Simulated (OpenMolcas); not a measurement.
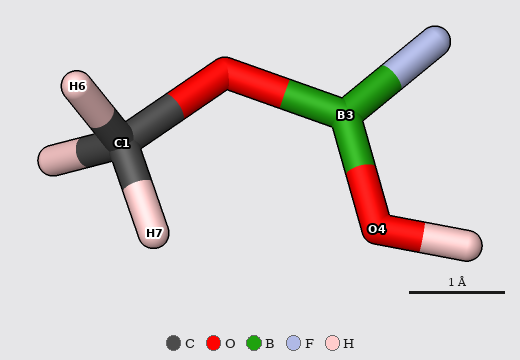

*The structure as given in the input (stick view, seen at a tilt; atoms are numbered from 1 in the order of the input).*

Single-point calculation, with input and output: CH4BFO2 (part 1 of 2)

The run: single-point calculation of CH4BFO2. Method and program: CASPT2/6-31G* (OpenMolcas 26.06).

The geometry comes from this level: PBE0-D4/def2-TZVP.

### Input file
```
* CH4BFO2 CASPT2
>>> EXPORT MOLCAS_PRINT=2

&GATEWAY
 XBAS
 C.6-31G*
 O.6-31G*
 B.6-31G*
 F.6-31G*
 H.6-31G*
 End of Basis
 ZMAT
 C1
 O2 1 1.413915
 B3 2 1.344221 1 122.21458
 O4 3 1.361274 2 122.66893 1 0.02852
 F5 3 1.336455 2 117.40315 1 -179.98137
 H6 1 1.091711 2 108.79783 3 120.17975
 H7 1 1.091366 6 109.3331 2 122.37959
 H8 1 1.091579 7 109.34977 6 -118.95127
 H9 4 0.959414 3 112.64112 5 -0.02887
 End of ZMAT
 RICD

&SEWARD

&RASSCF
 FILEORB=$CurrDir/step2.RasOrb
 SPIN=1
 NACTEL=4 0 0
 INACTIVE=18
 RAS2=4
 ORBLISTING=Nothing

&CASPT2
 IPEA=0
 SHIFT=0.1
```

Launched with:
```bash
export MOLCAS_MEM=1860
pymolcas step3.input > step3.log
```

### Log
```
--- Start Module: gateway ---

                                              &GATEWAY

                       available to each process: 1.9 GB of memory, 1 thread

++    Symmetry information:
      ---------------------

                    Character Table for C1

                             E
                    a        1  x, y, xy, Rz, z, xz, Ry, yz, Rx, I
--

++    Basis set information:
      ----------------------

      Basis set label: C.6-31G**....

      Electronic valence basis set:
      ------------------
      Associated Effective Charge   6.000000 au
      Associated Actual Charge      6.000000 au
      Nuclear Model: Point charge

      Shell  nPrim  nBasis  Cartesian Spherical Contaminant
         s      10       3        X
         p       4       2        X
         d       1       1        X

      Basis set label: O.6-31G**....

      Electronic valence basis set:
      ------------------
      Associated Effective Charge   8.000000 au
      Associated Actual Charge      8.000000 au
      Nuclear Model: Point charge

      Shell  nPrim  nBasis  Cartesian Spherical Contaminant
         s      10       3        X
         p       4       2        X
         d       1       1        X

      Basis set label: B.6-31G**....

      Electronic valence basis set:
      ------------------
      Associated Effective Charge   5.000000 au
      Associated Actual Charge      5.000000 au
      Nuclear Model: Point charge

      Shell  nPrim  nBasis  Cartesian Spherical Contaminant
         s      10       3        X
         p       4       2        X
         d       1       1        X

      Basis set label: O.6-31G**....

      Electronic valence basis set:
      ------------------
      Associated Effective Charge   8.000000 au
      Associated Actual Charge      8.000000 au
      Nuclear Model: Point charge

      Shell  nPrim  nBasis  Cartesian Spherical Contaminant
         s      10       3        X
         p       4       2        X
         d       1       1        X

      Basis set label: F.6-31G**....

      Electronic valence basis set:
      ------------------
      Associated Effective Charge   9.000000 au
      Associated Actual Charge      9.000000 au
      Nuclear Model: Point charge

      Shell  nPrim  nBasis  Cartesian Spherical Contaminant
         s      10       3        X
         p       4       2        X
         d       1       1        X

      Basis set label: H.6-31G....

      Electronic valence basis set:
      ------------------
      Associated Effective Charge   1.000000 au
      Associated Actual Charge      1.000000 au
      Nuclear Model: Point charge

      Shell  nPrim  nBasis  Cartesian Spherical Contaminant
         s       4       2        X
--

++    Molecular structure info:
      -------------------------

                    ************************************************
                    **** Cartesian Coordinates / bohr, angstrom ****
                    ************************************************

     Center  Label                x              y              z                     x              y              z
        1      C1               0.000000       0.000000       0.000000              0.000000       0.000000       0.000000
        2      O2               0.000000       0.000000       2.671912              0.000000       0.000000       1.413915
        3      B3               2.149163       0.000000       4.026076              1.137288       0.000000       2.130508
        4      O4               4.478366       0.001078       2.934181              2.369849       0.000570       1.552702
        5      F5               1.937330      -0.000729       6.542711              1.025191      -0.000386       3.462253
        6      H6              -0.981799      -1.688272      -0.664771             -0.519546      -0.893395      -0.351782
        7      H7               1.914486       0.022830      -0.766581              1.013102       0.012081      -0.405657
        8      H8              -1.021562       1.664944      -0.662914             -0.540588       0.881051      -0.350799
        9      H9               5.820565       0.002060       4.153024              3.080110       0.001090       2.197685

                    ***************************************
                    *    InterNuclear Distances / bohr    *
                    ***************************************

               1 C1            2 O2            3 B3            4 O4            5 F5            6 H6
    1 C1       0.000000
    2 O2       2.671912        0.000000
    3 B3       4.563792        2.540210        0.000000
    4 O4       5.353987        4.486039        2.572435        0.000000
    5 F5       6.823512        4.328548        2.525534        4.413429        0.000000
    6 H6       2.063035        3.866219        5.887040        6.754240        7.957193        0.000000
    7 H7       2.062383        3.935608        4.798454        4.502177        7.309366        3.365516
    8 H8       2.062785        3.864802        5.900184        6.779141        7.965584        3.353452
    9 H9       7.150286        6.006053        3.673596        1.813030        4.559619        8.505323

               7 H7            8 H8            9 H9
    7 H7       0.000000
    8 H8       3.365660        0.000000
    9 H9       6.281751        8.530718        0.000000

                    *******************************************
                    *    InterNuclear Distances / angstrom    *
                    *******************************************

               1 C1            2 O2            3 B3            4 O4            5 F5            6 H6
    1 C1       0.000000
    2 O2       1.413915        0.000000
    3 B3       2.415055        1.344221        0.000000
    4 O4       2.833208        2.373910        1.361274        0.000000
    5 F5       3.610847        2.290569        1.336455        2.335486        0.000000
    6 H6       1.091711        2.045915        3.115287        3.574190        4.210765        0.000000
    7 H7       1.091366        2.082634        2.539233        2.382449        3.867950        1.780954
    8 H8       1.091579        2.045165        3.122243        3.587367        4.215206        1.774571
    9 H9       3.783768        3.178266        1.943983        0.959414        2.412846        4.500823

               7 H7            8 H8            9 H9
    7 H7       0.000000
    8 H8       1.781030        0.000000
    9 H9       3.324160        4.514261        0.000000

                    **************************************
                    *    Valence Bond Angles / degree    *
                    **************************************
                          Atom centers                 Phi
                      2 O2       1 C1       6 H6       108.80
                      2 O2       1 C1       7 H7       111.82
                      2 O2       1 C1       8 H8       108.75
                      6 H6       1 C1       7 H7       109.33
                      6 H6       1 C1       8 H8       108.74
                      7 H7       1 C1       8 H8       109.35
                      1 C1       2 O2       3 B3       122.21
                      2 O2       3 B3       4 O4       122.67
                      2 O2       3 B3       5 F5       117.40
                      4 O4       3 B3       5 F5       119.93
                      3 B3       4 O4       9 H9       112.64

           ***************************************************************
           *              Valence Dihedral Angles / degree               *
           ***************************************************************
                    Atom centers                       Phi1     Phi2     Theta
           3 B3       2 O2       1 C1       6 H6        122.21   108.80   120.18
           3 B3       2 O2       1 C1       7 H7        122.21   111.82    -0.68
           3 B3       2 O2       1 C1       8 H8        122.21   108.75  -121.53
           1 C1       2 O2       3 B3       4 O4        122.21   122.67     0.03
           1 C1       2 O2       3 B3       5 F5        122.21   117.40  -179.98
           2 O2       3 B3       4 O4       9 H9        122.67   112.64   179.96
           5 F5       3 B3       4 O4       9 H9        119.93   112.64    -0.03
--

            Nuclear Potential Energy            174.22109696 au

--- Stop Module: gateway /rc=_RC_ALL_IS_WELL_ ---

--- Start Module: seward ---

                                              &SEWARD

                       available to each process: 1.9 GB of memory, 1 thread

               SEWARD will generate:
                  Multipole Moment integrals up to order  2
                  Kinetic Energy integrals
                  Nuclear Attraction integrals (point charge)
                  One-Electron Hamiltonian integrals
                  Velocity integrals
                  Orbital angular momentum around (  1.7670   0.0001   3.3368 )
                  Velocity quadrupole around (  1.7670   0.0001   3.3368 )
                  RI decomposed two-electron repulsion integrals stored Cholesky style
                   - acCD auxiliary basis
                   - CD Threshold:   1.00E-04

                   Integrals are discarded if absolute value <: 1.00E-14
                   Integral cutoff threshold is set to       <: 1.00E-16

            Nuclear Potential Energy            174.22109696 au

      Basis set specifications :
      Symmetry species         a
      Basis functions           83

--- Stop Module: seward /rc=_RC_ALL_IS_WELL_ ---
--- Module seward spent 1 second ---

--- Start Module: rasscf ---

                                              &RASSCF

                       available to each process: 1.9 GB of memory, 1 thread

      Header of the ONEINT file:
      --------------------------

      OrdInt status: non-squared

      Cartesian coordinates in angstrom:
      -----------------------------------------------------
      No.  Label        X            Y            Z
      -----------------------------------------------------
       1   C1         0.00000000   0.00000000   0.00000000
       2   O2         0.00000000   0.00000000   1.41391500
       3   B3         1.13728831   0.00000000   2.13050791
       4   O4         2.36984925   0.00057040   1.55270162
       5   F5         1.02519100  -0.00038579   3.46225338
       6   H6        -0.51954570  -0.89339504  -0.35178186
       7   H7         1.01310212   0.01208094  -0.40565735
       8   H8        -0.54058756   0.88105050  -0.35079883
       9   H9         3.08011032   0.00108999   2.19768547
      -----------------------------------------------------
      Nuclear repulsion energy =  174.22109696

++    Wave function specifications:
      -----------------------------

      Number of closed shell electrons          36
      Number of electrons in active shells       4
      Max number of holes in RAS1 space          0
      Max nr of electrons in RAS3 space          0
      Number of inactive orbitals               18
      Number of active orbitals                  4
      Number of secondary orbitals              61
      Spin quantum number                      0.0
      State symmetry                             1
--

++    Orbital specifications:
      -----------------------

      Symmetry species                           1
                                                 a
      Frozen orbitals                            0
      Inactive orbitals                         18
      Active orbitals                            4
      RAS1 orbitals                              0
      RAS2 orbitals                              4
      RAS3 orbitals                              0
      Secondary orbitals                        61
      Deleted orbitals                           0
      Number of basis functions                 83
--

++    CI expansion specifications:
      ----------------------------
```

The OpenMolcas run behind this (9 atoms in its input) needed 5.4 s of wall time on one thread of Intel Xeon Platinum 8259CL (Skylake/Cascade Lake). The host was shared with other jobs.
